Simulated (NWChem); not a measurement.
Energy and gradient calculation of CH$_{4}$AlClS

CH$_{4}$AlClS, computed with B3LYP/6-31G*, RKS (NWChem 7.3.0).

The geometry comes from this level: PBE0-D4/def2-TZVP.

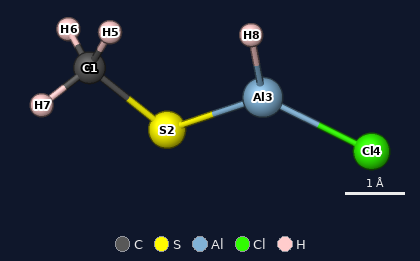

The input geometry (ball-and-stick view, seen at a tilt; atoms are numbered from 1 in the order of the input). Sticks mark near contacts. Bond lengths as drawn: Al–Cl 2.09 Å, Al–H 1.57 Å, Al–S 2.16 Å, C–H 1.09 Å and C–S 1.82 Å.

The input
```python
from ase.io import read
from ase.calculators.nwchem import NWChem

system = read('ch4alcls.xyz')

calc = NWChem(
    label='ch4alcls',
    theory='dft',
    memory='2200 mb',
    basis='6-31G*',
    basispar='spherical bse',
    dft={'xc': 'b3lyp', 'mult': '1', 'grid': 'xfine', 'convergence': 'energy 1e-08', 'iterations': '100', 'mulliken': None, 'print': 'low'},
)
system.calc = calc

forces = system.get_forces()
print(f"energy = {system.get_potential_energy():.6f} eV")
print("forces (eV/A):")
for s, f in zip(system.symbols, forces):
    print(f"{s:2s} {f[0]:10.5f} {f[1]:10.5f} {f[2]:10.5f}")
```

File ch4alcls.xyz
```
8
CH4AlClS
C     -1.003900     0.824800    -0.567300
S     -0.818100    -0.960900    -0.245100
Al     1.154600    -0.986000     0.629500
Cl     1.941400    -2.829900     1.225800
H     -0.123700     1.389800    -0.258700
H     -1.163400     0.971100    -1.634500
H     -1.870600     1.189500    -0.018200
H      1.975600     0.344400     0.812700
```

File ch4alcls.nwi
```
title "ch4alcls"

permanent_dir ch4alcls

scratch_dir ch4alcls

start ch4alcls

geometry units angstrom nocenter noautosym noautoz
  C  -1.0039000000000000e+00 8.2479999999999998e-01 -5.6730000000000003e-01
  S  -8.1810000000000005e-01 -9.6089999999999998e-01 -2.4510000000000001e-01
  Al 1.1546000000000001e+00 -9.8599999999999999e-01 6.2949999999999995e-01
  Cl 1.9414000000000000e+00 -2.8298999999999999e+00 1.2258000000000000e+00
  H  -1.2370000000000000e-01 1.3897999999999999e+00 -2.5869999999999999e-01
  H  -1.1634000000000000e+00 9.7109999999999996e-01 -1.6345000000000001e+00
  H  -1.8706000000000000e+00 1.1895000000000000e+00 -1.8200000000000001e-02
  H  1.9756000000000000e+00 3.4439999999999998e-01 8.1269999999999998e-01
end

memory 2200 mb

basis spherical bse noprint
   * library 6-31G*
end

dft
  xc b3lyp
  mult 1
  grid xfine
  convergence energy 1e-08
  iterations 100
  mulliken
  print low
end

task dft gradient
```

Launched with:
```bash
export ASE_NWCHEM_COMMAND="nwchem PREFIX.nwi > PREFIX.nwo"
python run.py
```

What the program printed
```
energy = -31059.952677 eV
forces (eV/A):
C    -0.05487    0.35528   -0.07374
S    -0.15180   -0.53530    0.00494
Al    0.07976    0.20060    0.00859
Cl    0.14959   -0.30164    0.10665
H     0.04494    0.11894    0.00427
H    -0.02149    0.05790   -0.09801
H    -0.08048    0.07667    0.03620
H     0.03430    0.02756    0.01111
```

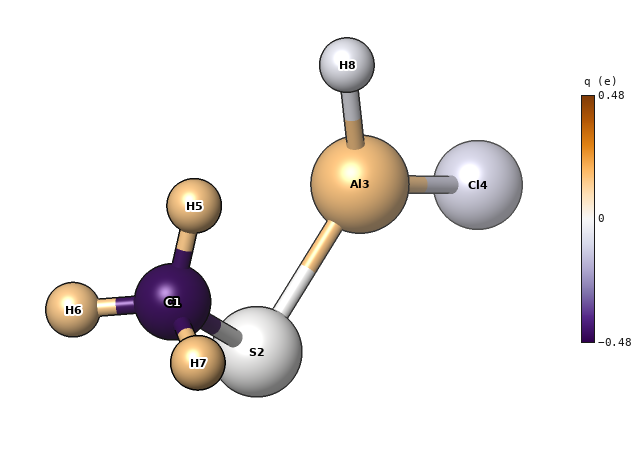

Löwdin charges, as the colour of each atom (ball-and-stick view, seen at a tilt; atoms are numbered from 1 in the order of the input). By element: C −0.46, S 0.00, Al +0.19, Cl −0.13 and H −0.06 to +0.15 e.

Summary

```csv
quantity,value
outcome,converged
total energy,−1141.432217 hartree
largest force,0.556 eV/Å
hardware,"1 thread of AMD EPYC (Zen 5), 16 GiB of memory available, shared host"
wall time,29 s
peak memory,0.14 GiB
```
